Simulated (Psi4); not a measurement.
Run report: C$_{2}$H$_{2}$Cl$_{2}$Sn, energy and gradient calculation

- system: C$_{2}$H$_{2}$Cl$_{2}$Sn, SMILES C#[C][SnH]([Cl])[Cl]
- method: B3LYP/def2-SVP, RKS, core potentials def2 (Psi4 1.11)

The geometry comes from this level: PBE0-D4/def2-TZVP.

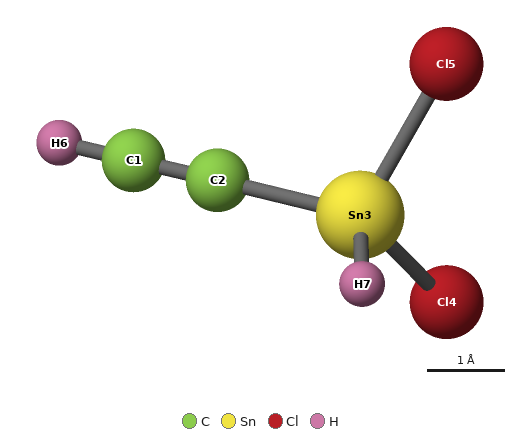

The structure (ball-and-stick view, seen at a tilt; atoms are numbered from 1 in the order of the input). Sticks mark near contacts. Bond lengths as drawn: Cl–Sn 2.31 Å, C–C 1.20 Å, C–H 1.07 Å, C–Sn 2.06 Å and H–Sn 1.69 Å.

The input (job.py):
```python
import psi4

psi4.set_memory('1600 MB')
psi4.set_num_threads(1)
psi4.core.set_output_file('run.log', False)

molecule = psi4.geometry("""
C     -1.668000     1.349700     0.386500
C     -0.744900     0.592400     0.224500
Sn     0.833800    -0.704500    -0.025300
Cl     0.163900    -2.365900    -1.482000
Cl     2.540200     0.448400    -1.069500
H     -2.485300     2.020900     0.525300
H      1.421600    -1.409000     1.394900
symmetry c1
""")

psi4.set_options({
    'basis': 'def2-SVP',
    'scf_type': 'df',
    'scf_initial_accelerator': 'none',
})

result, w = psi4.gradient('b3lyp', molecule=molecule, return_wfn=True)
print('gradient / Eh bohr^-1')
print(result.np.round(6))
print(f'energy = {w.energy():.10f} Eh')
for k, v in sorted(psi4.core.scalar_variables().items()):
    print(f'{k:45s} {v:18.10f}')
```

Run on 1 thread of AMD EPYC (Zen 3), 64 GiB of memory available, shared host.

Launched with:
```bash
python job.py
```

Output:
```
gradient() will perform analytic gradient computation.

   => Loading Basis Set <=

    Name: DEF2-SVP
    Role: ORBITAL
    Keyword: BASIS

    !!!  WARNING: ECP capability is in beta. Please check occupations closely.  !!!

         ---------------------------------------------------------
                                   SCF
                              RKS Reference
                        1 Threads,   1525 MiB Core
         ---------------------------------------------------------

  ==> Geometry <==

    Molecular point group: c1
    Full point group: C1

    Geometry (in Angstrom), charge = 0, multiplicity = 1:

       Center              X                  Y                   Z               Mass
    ------------   -----------------  -----------------  -----------------  -----------------
         C           -2.430115689823     1.940845253186     0.770966950137    12.000000000000
         C           -1.507015689823     1.183545253186     0.608966950137    12.000000000000
         SN           0.071684310177    -0.113354746814     0.359166950137   119.902201630000
         CL          -0.598215689823    -1.774754746814    -1.097533049863    34.968852682000
         CL           1.778084310177     1.039545253186    -0.685033049863    34.968852682000
         H           -3.247415689823     2.612045253186     0.909766950137     1.007825032230
         H            0.659484310177    -0.817854746814     1.779366950137     1.007825032230

  Running in c1 symmetry.

  Rotational constants: A =      0.05874  B =      0.05594  C =      0.03408 [cm^-1]
  Rotational constants: A =   1760.92163  B =   1677.17088  C =   1021.57396 [MHz]
  Nuclear repulsion =  362.697049303029701

  Charge       = 0
  Multiplicity = 1
  Electrons    = 70
  Nalpha       = 35
  Nbeta        = 35

  ==> Algorithm <==

  SCF Algorithm Type is DF.
  DIIS enabled.
  MOM disabled.
  Fractional occupation disabled.
  Guess Type is SAD.
  Energy threshold   = 1.00e-08
  Density threshold  = 1.00e-08
  Integral threshold = 1.00e-12

  ==> Primary Basis <==

  Basis Set: DEF2-SVP
    Blend: DEF2-SVP
    Number of shells: 44
    Number of basis functions: 100
    Number of Cartesian functions: 106
    Spherical Harmonics?: true
    Max angular momentum: 2

  Core potential: DEF2-SVP
    Number of shells: 4
    Number of ECP primitives: 18
    Number of ECP core electrons: 28
    Max angular momentum: 3

  ==> DFT Potential <==

   => LibXC <=

    Version 7.1.2

   => Composite Functional: B3LYP <=

    B3LYP Hyb-GGA Exchange-Correlation Functional

    Deriv               =              1
    GGA                 =           TRUE
    Meta                =          FALSE

    Exchange Hybrid     =           TRUE
    MP2 Hybrid          =          FALSE

   => Exchange Functionals <=

    0.0800   Slater exchange
    0.7200         Becke 88

   => Exact (HF) Exchange <=

    0.2000               HF

   => Correlation Functionals <=

    0.1900   Vosko, Wilk & Nusair (VWN5_RPA)
    0.8100   Lee, Yang & Parr

   => LibXC Density Thresholds  <==

    XC_HYB_GGA_XC_B3LYP:  1.00E-15

   => Molecular Quadrature <=

    Radial Scheme          =       TREUTLER
    Pruning Scheme         =           NONE
    Nuclear Scheme         =       TREUTLER

    Blocking Scheme        =         OCTREE
    BS radius alpha        =              1
    Pruning alpha          =              1
    Radial Points          =             75
    Spherical Points       =            302
    Total Points           =         150093
    Total Blocks           =           1212
    Max Points             =            256
    Max Functions          =             93
    Weights Tolerance      =       1.00E-15

   => Loading Basis Set <=

    Name: (DEF2-SVP AUX)
    Role: JKFIT
    Keyword: DF_BASIS_SCF

  ==> Integral Setup <==

  DFHelper Memory: AOs need 0.052 GiB; user supplied 0.829 GiB.
  SCF_SUBTYPE=INCORE selected. In-core MEM_DF algorithm will be used.
  Using in-core AOs.

  ==> MemDFJK: Density-Fitted J/K Matrices <==

    J tasked:                   Yes
    K tasked:                   Yes
    wK tasked:                   No
    Memory [MiB]:               849
    Algorithm:                 Core
    Schwarz Cutoff:           1E-12
    Mask sparsity (%):       6.4400
    Fitting Condition:        1E-10

   => Auxiliary Basis Set <=

  Basis Set: (DEF2-SVP AUX)
    Blend: DEF2-UNIVERSAL-JKFIT
    Number of shells: 184
    Number of basis functions: 660
    Number of Cartesian functions: 837
    Spherical Harmonics?: true
    Max angular momentum: 5

  Cached 100.0% of DFT collocation blocks in 0.288 [GiB].

  Minimum eigenvalue in the overlap matrix is 8.3098578452E-04.
  Reciprocal condition number of the overlap matrix is 1.9798276617E-04.
    Using symmetric orthogonalization.

  ==> Pre-Iterations <==

  SCF Guess: Superposition of Atomic Densities via on-the-fly atomic UHF (no occupation information).

   -------------------------
    Irrep   Nso     Nmo
   -------------------------
     A        100     100
   -------------------------
    Total     100     100
   -------------------------

  ==> Iterations <==

                           Total Energy        Delta E     RMS |[F,P]|

   @DF-RKS iter SAD: -1210.25473080612619   -1.21025e+03   0.00000e+00
   @DF-RKS iter   1: -1211.62251037748001   -1.36778e+00   6.38312e-03 DIIS
   @DF-RKS iter   2: -1211.48152925928957    1.40981e-01   7.73392e-03 DIIS
   @DF-RKS iter   3: -1211.82480380056313   -3.43275e-01   2.72863e-03 DIIS
   @DF-RKS iter   4: -1211.86216756866838   -3.73638e-02   6.08404e-04 DIIS
   @DF-RKS iter   5: -1211.86404086539324   -1.87330e-03   1.91300e-04 DIIS
   @DF-RKS iter   6: -1211.86424160360411   -2.00738e-04   2.66263e-05 DIIS
   @DF-RKS iter   7: -1211.86424622383629   -4.62023e-06   5.93179e-06 DIIS
   @DF-RKS iter   8: -1211.86424642291786   -1.99082e-07   2.09507e-06 DIIS
   @DF-RKS iter   9: -1211.86424644739941   -2.44816e-08   3.74391e-07 DIIS
   @DF-RKS iter  10: -1211.86424644821659   -8.17181e-10   7.00332e-08 DIIS
   @DF-RKS iter  11: -1211.86424644824433   -2.77396e-11   1.57794e-08 DIIS
   @DF-RKS iter  12: -1211.86424644824456   -2.27374e-13   1.14072e-09 DIIS
  Energy and wave function converged.

  ==> Post-Iterations <==

   Electrons on quadrature grid:
      Ntotal   =   69.9999988945 ; deviation = -1.106e-06

    Orbital Energies [Eh]
    ---------------------

    Doubly Occupied:

       1A   -101.497599     2A   -101.497543     3A    -10.217529
       4A    -10.203187     5A     -9.452039     6A     -9.451999
       7A     -7.219012     8A     -7.218992     9A     -7.212088
      10A     -7.212071    11A     -7.211863    12A     -7.211837
      13A     -5.162175    14A     -3.505598    15A     -3.503775
      16A     -3.500641    17A     -1.093057    18A     -1.090999
      19A     -1.087085    20A     -1.083861    21A     -1.083734
      22A     -0.818372    23A     -0.799348    24A     -0.758662
      25A     -0.575857    26A     -0.533765    27A     -0.415113
      28A     -0.387801    29A     -0.384862    30A     -0.328085
      31A     -0.324507    32A     -0.317941    33A     -0.317767
      34A     -0.311893    35A     -0.310020

    Virtual:

      36A     -0.054963    37A     -0.039468    38A     -0.018009
      39A      0.038645    40A      0.056658    41A      0.082138
      42A      0.102600    43A      0.125651    44A      0.185783
      45A      0.197510    46A      0.200993    47A      0.265288
      48A      0.321966    49A      0.332944    50A      0.407357
      51A      0.444743    52A      0.488607    53A      0.492523
      54A      0.497334    55A      0.539763    56A      0.598393
      57A      0.624407    58A      0.639093    59A      0.655565
      60A      0.665836    61A      0.702218    62A      0.764705
      63A      0.779467    64A      0.779851    65A      0.782573
      66A      0.783745    67A      0.817928    68A      0.832639
      69A      0.844984    70A      0.865273    71A      0.886383
      72A      0.923722    73A      0.925630    74A      0.949540
      75A      1.009475    76A      1.019493    77A      1.043055
      78A      1.181480    79A      1.244276    80A      1.274128
      81A      1.308803    82A      1.325256    83A      1.505677
      84A      1.514229    85A      1.533893    86A      1.536721
      87A      1.795238    88A      1.800702    89A      1.837260
      90A      1.920697    91A      1.927040    92A      2.040501
      93A      2.596300    94A      2.679080    95A      2.681654
      96A      3.569871    97A     14.907015    98A     15.035704
      99A     15.735429   100A     51.917006

    Final Occupation by Irrep:
              A
    DOCC [    35 ]
    NA   [    35 ]
    NB   [    35 ]

  @DF-RKS Final Energy: -1211.86424644824456

   => Energetics <=

    Nuclear Repulsion Energy =            362.6970493030297007
    One-Electron Energy =               -2473.0825802962003763
    Two-Electron Energy =                 968.1237999609430744
    DFT Exchange-Correlation Energy =     -69.6025154160169848
    Empirical Dispersion Energy =           0.0000000000000000
    VV10 Nonlocal Energy =                  0.0000000000000000
    Total Energy =                      -1211.8642464482445575

Computation Completed

Properties will be evaluated at   0.000000,   0.000000,   0.000000 [a0]

Properties computed using the SCF density matrix

 Multipole Moments:

 ------------------------------------------------------------------------------------
     Multipole            Electronic (a.u.)      Nuclear  (a.u.)        Total (a.u.)
 ------------------------------------------------------------------------------------

 L = 1.  Multiply by 2.5417464519 to convert [e a0] to [Debye]
 Dipole X            :          8.1728254           -8.6471945           -0.4743691
 Dipole Y            :        -10.2102076           10.4845175            0.2743099
 Dipole Z            :         22.4694792          -21.6056422            0.8638370
 Magnitude           :                                                    1.0229792

 ------------------------------------------------------------------------------------

	total time  =         12 seconds =       0.20 minutes

         ------------------------------------------------------------
                                   SCF GRAD
         ------------------------------------------------------------

  ==> Geometry <==

    Molecular point group: c1
    Full point group: C1

    Geometry (in Angstrom), charge = 0, multiplicity = 1:

       Center              X                  Y                   Z               Mass
    ------------   -----------------  -----------------  -----------------  -----------------
         C           -2.430115689823     1.940845253186     0.770966950137    12.000000000000
         C           -1.507015689823     1.183545253186     0.608966950137    12.000000000000
         SN           0.071684310177    -0.113354746814     0.359166950137   119.902201630000
         CL          -0.598215689823    -1.774754746814    -1.097533049863    34.968852682000
         CL           1.778084310177     1.039545253186    -0.685033049863    34.968852682000
         H           -3.247415689823     2.612045253186     0.909766950137     1.007825032230
         H            0.659484310177    -0.817854746814     1.779366950137     1.007825032230

  Nuclear repulsion =  362.697049303029701

  ==> Basis Set <==

  Basis Set: DEF2-SVP
    Blend: DEF2-SVP
    Number of shells: 44
    Number of basis functions: 100
    Number of Cartesian functions: 106
    Spherical Harmonics?: true
    Max angular momentum: 2

  Core potential: DEF2-SVP
    Number of shells: 4
    Number of ECP primitives: 18
    Number of ECP core electrons: 28
    Max angular momentum: 3

  ==> DFJKGrad: Density-Fitted SCF Gradients <==

    Gradient:                    1
    J tasked:                  Yes
    K tasked:                  Yes
    wK tasked:                  No
    Integrals threads:           1
    Memory [MiB]:             1144
    Schwarz Cutoff:          1E-12
    Fitting Condition:       1E-10

   => Auxiliary Basis Set <=

  Basis Set: (DEF2-SVP AUX)
    Blend: DEF2-UNIVERSAL-JKFIT
    Number of shells: 184
    Number of basis functions: 660
    Number of Cartesian functions: 837
    Spherical Harmonics?: true
    Max angular momentum: 5

  ==> DFT Potential <==

   => LibXC <=

    Version 7.1.2

   => Composite Functional: B3LYP <=

    B3LYP Hyb-GGA Exchange-Correlation Functional

    Deriv               =              1
    GGA                 =           TRUE
    Meta                =          FALSE

    Exchange Hybrid     =           TRUE
    MP2 Hybrid          =          FALSE

   => Exchange Functionals <=

    0.0800   Slater exchange
    0.7200         Becke 88

   => Exact (HF) Exchange <=

    0.2000               HF

   => Correlation Functionals <=

    0.1900   Vosko, Wilk & Nusair (VWN5_RPA)
    0.8100   Lee, Yang & Parr

   => LibXC Density Thresholds  <==

    XC_HYB_GGA_XC_B3LYP:  1.00E-15

   => Molecular Quadrature <=

    Radial Scheme          =       TREUTLER
    Pruning Scheme         =           NONE
    Nuclear Scheme         =       TREUTLER

    Blocking Scheme        =         OCTREE
    BS radius alpha        =              1
    Pruning alpha          =              1
    Radial Points          =             75
    Spherical Points       =            302
    Total Points           =         150093
    Total Blocks           =           1212
    Max Points             =            256
    Max Functions          =             93
    Weights Tolerance      =       1.00E-15

  -Total Gradient:
     Atom            X                  Y                   Z
    ------   -----------------  -----------------  -----------------
       1        0.013812169653    -0.011320164602    -0.002464942808
       2       -0.012035541128     0.009957329074     0.001495421115
       3        0.000823716877     0.000760775861    -0.010069576390
       4        0.004633660142     0.011198538047     0.009412255217
       5       -0.011414229111    -0.007807584495     0.006599653655
       6        0.005443741285    -0.004467704326    -0.000898975163
       7       -0.001169041415     0.001541170141    -0.003771398440

	total time  =          7 seconds =       0.12 minutes
```

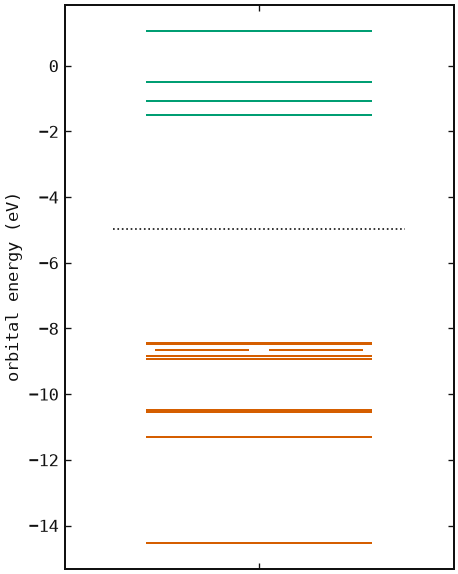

Orbital energies near the frontier; the dotted line parts filled from empty levels, and levels within 0.02 eV of each other stand side by side. Highest filled −8.44 eV, lowest empty −1.50 eV, 6.94 eV apart.

Results in brief:

| quantity | value |
| --- | --- |
| outcome | converged |
| total energy | −1211.864246 hartree |
| basis functions | 100 |
| largest force | 0.927 eV/Å |
| HOMO | −8.44 eV |
| LUMO | −1.50 eV |
| dipole moment | 2.60 D |
| wall time | 22 s |
| peak memory | 0.54 GiB |
